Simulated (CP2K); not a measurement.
# C3H6O (cyclopropanol): IPEA1-xTB

Aim: the energy difference between two shapes of C3H6O (cyclopropanol) at IPEA1-xTB, from 2 runs. 

Program for the calculation: CP2K 2026.2.

2 further runs of the same task are left out: 1 that didn't finish, 1 set aside as unsound or not needed.

## Step 1: Starting point

C3H6O has 10 atoms, charge 0, and is taken as a singlet. SMILES: `OC1CC1`. The shape is that of a GFN2-xTB optimisation. This is one conformer, not always the lowest.

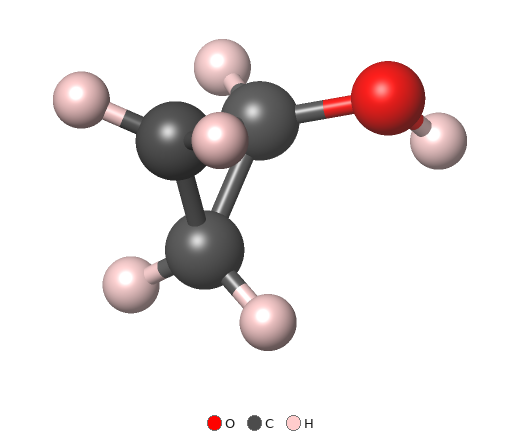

The structure, seen from a chosen angle (oxygen red, carbon dark grey, hydrogen pink).

## Step 2: The energy at IPEA1-xTB

The input, qs.inp:

```
&GLOBAL
   PROJECT qs
   RUN_TYPE ENERGY
   PRINT_LEVEL MEDIUM
&END GLOBAL

&FORCE_EVAL
   METHOD QUICKSTEP
   &DFT
      # Quickstep
      &QS
         METHOD XTB
         EPS_DEFAULT 1.0E-10
         &XTB
            GFN_TYPE TBLITE
            &TBLITE
               METHOD IPEA1
            &END TBLITE
            CHECK_ATOMIC_CHARGES F
         &END XTB
      &END QS
      # isolated system
      &POISSON
         PERIODIC NONE
         POISSON_SOLVER ANALYTIC
      &END POISSON
      &SCF
         SCF_GUESS ATOMIC
         EPS_SCF 1.0E-07
         MAX_SCF 150
         ADDED_MOS 2
         &DIAGONALIZATION
            ALGORITHM STANDARD
         &END DIAGONALIZATION
         &MIXING
            METHOD DIRECT_P_MIXING
            ALPHA 0.4
         &END MIXING
         &SMEAR ON
            METHOD FERMI_DIRAC
            ELECTRONIC_TEMPERATURE [K] 300
         &END SMEAR
      &END SCF
      # extra output
      &PRINT
         &MOMENTS
            PERIODIC F
            REFERENCE COM
            MAX_MOMENT 1
         &END MOMENTS
         &MO ON
            ENERGIES T
            OCCUPATION_NUMBERS T
            NDIGITS 6
            &EACH
               QS_SCF 0
            &END EACH
            ADD_LAST NUMERIC
         &END MO
         &HIRSHFELD OFF
         &END HIRSHFELD
      &END PRINT
   &END DFT
   &SUBSYS
      &CELL
         ABC 19 18.7 19.5
         PERIODIC NONE
      &END CELL
      &COORD
         O     -0.660270     1.030910    -1.227440
         C     -0.552340     0.367360    -0.008040
         C      0.189050    -0.936250     0.070970
         C      0.797330     0.316350     0.632410
         H     -1.269720     0.551770    -1.800970
         H     -1.421270     0.494290     0.635880
         H     -0.168230    -1.692850     0.752400
         H      0.610240    -1.325880    -0.843280
         H      0.863490     0.430790     1.702910
         H      1.611720     0.763500     0.085170
      &END COORD
      &TOPOLOGY
         &CENTER_COORDINATES
         &END CENTER_COORDINATES
      &END TOPOLOGY
   &END SUBSYS
&END FORCE_EVAL
```

Started as:

```sh
$ OMP_NUM_THREADS=1 cp2k.psmp qs.inp > qs.out
```

Output:

```text
CP2K| version string:                                       CP2K version 2026.2
[...]
 GLOBAL| Method name                                                        CP2K
[...]
 GLOBAL| Run type                                                         ENERGY
[...]
                             - Atoms:                                         10
[...]
                             - Spherical basis functions:                     32
[...]
 Number of electrons:                                                         24
[...]
  *** SCF run converged in    15 steps ***
[...]
  Fermi energy:                                                -0.25139195013851
[...]
 TB_DIPOLE| Moment [Debye]         -0.36977713      -1.03757074       0.42774248
 TB_DIPOLE| Derivative [a.u.]       0.00000000       0.00000000       0.00000000
[...]
 ENERGY| Total FORCE_EVAL ( QS ) energy [hartree]            -15.314223956419930
[...]
```

Run time: 0.87 s. Hardware: 1 thread of Intel Xeon 6975P-C (Granite Rapids), shared host; peak memory 0.19 GiB.

## Step 3: The distorted shape at the same level

The input, gas.inp:

```
&GLOBAL
    PROJECT_NAME gas
    RUN_TYPE ENERGY
    PRINT_LEVEL MEDIUM
&END GLOBAL

&FORCE_EVAL
    METHOD QS
    &DFT
        ! Quickstep
        &QS
            METHOD XTB
            EPS_DEFAULT 1.0E-10
            &XTB
                GFN_TYPE TBLITE
                &TBLITE
                    METHOD IPEA1
                &END TBLITE
                CHECK_ATOMIC_CHARGES F
            &END XTB
        &END QS
        &POISSON
            PERIODIC NONE
            POISSON_SOLVER ANALYTIC
        &END POISSON
        ! SCF settings
        &SCF
            SCF_GUESS ATOMIC
            EPS_SCF 1.0E-07
            MAX_SCF 150
            ADDED_MOS 2
            &DIAGONALIZATION
                ALGORITHM STANDARD
            &END DIAGONALIZATION
            &MIXING
                METHOD DIRECT_P_MIXING
                ALPHA 0.4
            &END MIXING
            &SMEAR ON
                METHOD FERMI_DIRAC
                ELECTRONIC_TEMPERATURE [K] 300
            &END SMEAR
        &END SCF
        &PRINT
            &MOMENTS
                PERIODIC F
                REFERENCE COM
                MAX_MOMENT 1
            &END MOMENTS
            &MO ON
                ENERGIES T
                OCCUPATION_NUMBERS T
                NDIGITS 6
                &EACH
                    QS_SCF 0
                &END EACH
                ADD_LAST NUMERIC
            &END MO
            &HIRSHFELD OFF
            &END HIRSHFELD
        &END PRINT
    &END DFT
    &SUBSYS
        ! vacuum box
        &CELL
            ABC 19 18.9 19.5
            PERIODIC NONE
        &END CELL
        &COORD
            O     -0.686862     1.217436    -1.360607
            C     -0.524041     0.384320     0.010892
            C      0.098444    -1.077236    -0.039631
            C      0.829224     0.295514     0.562538
            H     -1.245200     0.472782    -1.925838
            H     -1.431377     0.520062     0.645220
            H     -0.176364    -1.727009     0.572510
            H      0.727885    -1.185609    -0.925179
            H      1.002249     0.600696     1.587608
            H      1.588999     0.831082     0.195542
        &END COORD
        &TOPOLOGY
            &CENTER_COORDINATES
            &END CENTER_COORDINATES
        &END TOPOLOGY
    &END SUBSYS
&END FORCE_EVAL
```

Started as:

```sh
$ OMP_NUM_THREADS=1 cp2k.psmp -i gas.inp -o gas.out
```

Output:

```text
CP2K| version string:                                       CP2K version 2026.2
[...]
 GLOBAL| Method name                                                        CP2K
[...]
 GLOBAL| Run type                                                         ENERGY
[...]
                             - Atoms:                                         10
[...]
                             - Spherical basis functions:                     32
[...]
 Number of electrons:                                                         24
[...]
  *** SCF run converged in    19 steps ***
[...]
  Fermi energy:                                                -0.25399378211033
[...]
 TB_DIPOLE| Moment [Debye]         -0.03306903      -1.66957936       0.87819284
 TB_DIPOLE| Derivative [a.u.]       0.00000000       0.00000000       0.00000000
[...]
 ENERGY| Total FORCE_EVAL ( QS ) energy [hartree]            -15.194967321622588
[...]
```

It took 0.89 s on 1 thread of Intel Xeon 6975P-C (Granite Rapids), shared host; peak memory 0.19 GiB.

## Step 4: Results

At IPEA1-xTB:

| quantity | value |
| --- | --- |
| first shape: total energy | -15.31422 Eh |
| first shape: dipole moment (from atomic charges alone) | 1.18 D |
| first shape: HOMO energy | -11.57 eV |
| first shape: LUMO energy | -5.94 eV |
| first shape: HOMO–LUMO gap | 5.63 eV |
| distorted shape: total energy | -15.19497 Eh |
| distorted shape: dipole moment (from atomic charges alone) | 1.89 D |
| distorted shape: HOMO energy | -11.71 eV |
| distorted shape: LUMO energy | -6.02 eV |
| distorted shape: HOMO–LUMO gap | 5.69 eV |
| energy change with the atoms displaced | 3.245 eV |

What this shows: With the atoms displaced the energy rises by 3.25 eV (313 kJ/mol). The first shape isn't relaxed at this level, so the change isn't measured from a minimum. The dipole (first shape) comes from point charges on the atoms alone, without atomic dipoles, so it is partial. The dipole (distorted shape) comes from point charges on the atoms alone, without atomic dipoles, so it is partial.
